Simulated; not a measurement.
## Energy of PdTe₂ along a strain of the cell

System: PdTe₂ (slab, 3 atoms in the cell).
Method: DFT PBE+D3(BJ), scalar-relativistic, plane waves, PAW, no spin polarisation.

The 7 runs differ only in the geometry, by a strain of the cell at fixed fractional positions. Against run 4, the strain is εxx = η and εyy = η.

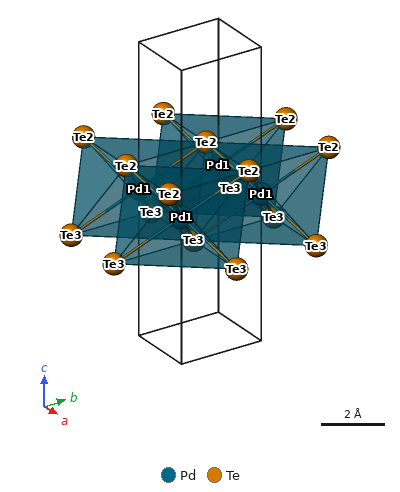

Figure 1. The structure of run 4 (polyhedral view of the cell of the calculation, with the vacuum cut short, seen slightly off an axis; polyhedra are completed across the faces of the cell; atoms are numbered from 1 in the order of the input).

### Input of run 4
```yaml
crystal:
  lattice:
    - [3.968, 0.0, 0.0]
    - [-1.984, 3.4363888022, 0.0]
    - [0.0, 0.0, 32.0]
  atoms:
    - { symbol: Pd, position: [0.0, 0.0, 0.5] }
    - { symbol: Te, position: [0.3333333333, 0.6666666667, 0.541578125] }
    - { symbol: Te, position: [0.6666666667, 0.3333333333, 0.458421875] }
  periodic: [true, true, false]
basis:
  ecutwfc: 420
kpoints:
  mp_grid: { grid: [12, 12, 1] }
hamiltonian:
  xc: pbe
  dispersion: d3bj
scf:
  occupations: { method: gaussian, width: 0.01 }
output:
  forces: true
  stress: true
  eigenvalues: true
```

Command:
```bash
dft run input.yaml --threads 1 --pin off --max-ram 3072MiB --backend cpu --events-out ev --progress --plain --runs-dir out
```

Lattice vectors (Å) and fractional positions of run 4:
```
   3.968000    0.000000    0.000000
  -1.984000    3.436389    0.000000
   0.000000    0.000000   32.000000
Pd  0.000000  0.000000  0.500000
Te  0.333333  0.666667  0.541578
Te  0.666667  0.333333  0.458422
```

Run 5 differs from it as follows:
```diff
-    - [3.968, 0.0, 0.0]
-    - [-1.984, 3.4363888022, 0.0]
+    - [4.021, 0.0, 0.0]
+    - [-2.0105, 3.4822881486, 0.0]
```

### Results, with one run withheld

| run | strain parameter η (%) | free energy per atom, from the lowest run given (meV) | gap on the mesh (eV) |
| --- | --- | --- | --- |
| 1 | −4.0071 | 115.06 | 0.04 |
| 2 | −2.6714 | 61.01 | 0.16 |
| 3 | −1.3357 | 24.24 | 0.27 |
| 4 | 0.0000 | 2.92 | 0.37 |
| 5 | 1.3357 | ? | ? |
| 6 | 2.6714 | 0.00 | 0.43 |
| 7 | 4.0071 | 15.45 | 0.40 |

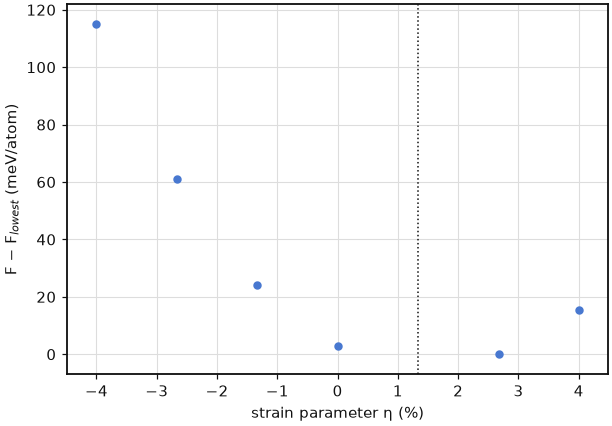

Figure 2. Free energy per atom of the runs given; the dotted line marks run 5.

What should run 5 give?

A cubic polynomial in the coordinate, fitted to the 6 runs given, misses them by at most 0.07 meV per atom. With x = η + 0.2226, it reads F = 5.4092 − 12.36 x + 3.9599 x² − 0.11303 x³ (meV per atom). At run 5 it gives −4.66 meV per atom, and the run itself gives −4.64. The fit has its minimum at η = 1.4591 %. The gap on the mesh lies between 0.04 eV (run 1) and 0.43 eV (run 6); run 5 has 0.41 eV. These are gaps of this functional on this mesh, which can miss the band edges; they aren't the measured gap.

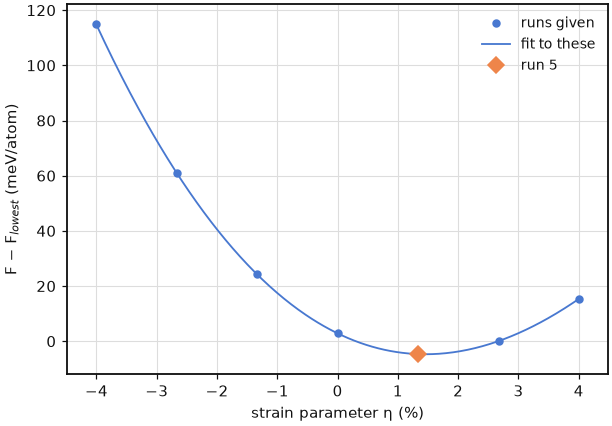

Figure 3. The fit and the withheld run.

### Output, shortened to warnings, some set-up lines, iterations and results (run 5)
```
Basis set: ecut = 420 eV, 8783 PW (Γ), exchange–correlation on 54×54×432 points (8 copies of the dense FFT grid, shifted against one another)
Symmetry: 12 space group operations
k-points: 19 of 144
Initial density: superposition of atomic densities (neutral atoms: chi_scale 0, normalization atom), corrected by the library's trained network
[...]
SCF iter   1: F=—  HF=-20934.447423 eV  |F-HF|=—  |Δ(HF+E_count)|=         —  Δρ=1.71e-3  dr2=2.22e-2  ethr=1.77e-3  ⟨swp⟩=17.9  Hψ=4466  notcnv=0
SCF iter   2: F=—  HF=-20934.448810 eV  |F-HF|=—  |Δ(HF+E_count)|=   1.39e-3  Δρ=2.21e-3  dr2=3.71e-2  ethr=4.45e-5  ⟨swp⟩=4.7  Hψ=1636  notcnv=0  defer=19
SCF iter   3: F=—  HF=-20934.443382 eV  |F-HF|=—  |Δ(HF+E_count)|=   5.43e-3  Δρ=3.10e-4  dr2=4.17e-4  ethr=4.45e-5  ⟨swp⟩=3.2  Hψ=951  notcnv=0  defer=19
SCF iter   4: F=—  HF=-20934.443649 eV  |F-HF|=—  |Δ(HF+E_count)|=   2.67e-4  Δρ=1.40e-4  dr2=1.42e-4  ethr=8.35e-7  ⟨swp⟩=4.3  Hψ=1407  notcnv=0  defer=19
SCF iter   5: F=—  HF=-20934.443627 eV  |F-HF|=—  |Δ(HF+E_count)|=   2.22e-5  Δρ=3.17e-5  dr2=9.08e-6  ethr=2.83e-7  ⟨swp⟩=3.7  Hψ=1312  notcnv=0  defer=19
SCF iter   6: F=—  HF=-20934.443677 eV  |F-HF|=—  |Δ(HF+E_count)|=   4.99e-5  Δρ=9.28e-6  dr2=3.49e-7  ethr=1.82e-8  ⟨swp⟩=3.4  Hψ=1078  notcnv=0  defer=19
SCF iter   7: F=-20934.443677 eV  HF=-20934.443677 eV  |F-HF|=5.05e-9  |Δ(HF+E_count)|=   5.38e-7  Δρ=1.79e-6  dr2=1.73e-8  ethr=2.00e-10  ⟨swp⟩=18.7  Hψ=3434  notcnv=0
SCF 1 converged in 7 iterations: F = -20934.443677 eV  dr2 = 1.73e-8
SCF converged after 7 iterations
Free energy (F): -20934.443677 eV
Harris-Foulkes:  -20934.443677 eV  (|F-HF|=5.05e-9)
Internal energy: -20934.443677 eV  (E = F + TS)
E sigma→0 (E₀):  -20934.443677 eV
Fermi energy:    -4.468785 eV
--- Per-component energies (eV) ---
  E_band       = -1554.138595
  E_kinetic    = 874.896429
  E_local      = -112213.514533  (includes V_loc(G=0)·N_el)
  E_nonlocal   = -404.585272
  E_hartree    = 55849.177631
  E_xc         = -417.436901
  E_vxc        = -420.121060  (∫ρ·V_xc dr)
  E_paw        = -13074.755101  (= ΣΔE_a)
  E_vpaw       = -1089.173969  (= ΣTr[D̂ρ^β])
  E_aug_tail   = -0.000153  (compensation charges beyond the density's cutoff)
  E_ewald      = 48452.750983
  E_disp       = -0.976761  (pairwise vdW)
  E_smearing   = -0.000000  (= −TS)
  E_closure    = -0.000000  (closes the sum)
  Σ components = -20934.443677   (vs F -20934.443677, Δ=0.00e0)
--- Forces (eV/Å), atoms counted from 1 ---
  atom   1  Pd     0.00000000     0.00000000     0.00000000
  atom   2  Te    -0.00000000     0.00000000     0.39814339
  atom   3  Te     0.00000000    -0.00000000    -0.39814339
  max |Σ_I F_I| component: 5.55e-17 eV/Å
--- 2D stress c σ (N/m, compression-positive) ---
        0.158331       0.000000       0.000000
       -0.000000       0.158331       0.000000
        0.000000       0.000000       0.000000
  P = ½ c Tr σ = 0.1583 N/m
  ° read free of the cell's end (the report's vacuum.weakly_bound_levels)
```

Cost: 7 timed runs behind this (PBE+D3(BJ) single point; inputs of 3 atoms) needed 13 to 23 s of wall time each (median 15 s), on one thread of Intel Xeon Platinum 8488C (Sapphire Rapids). The hosts were shared, and the program was a development build.
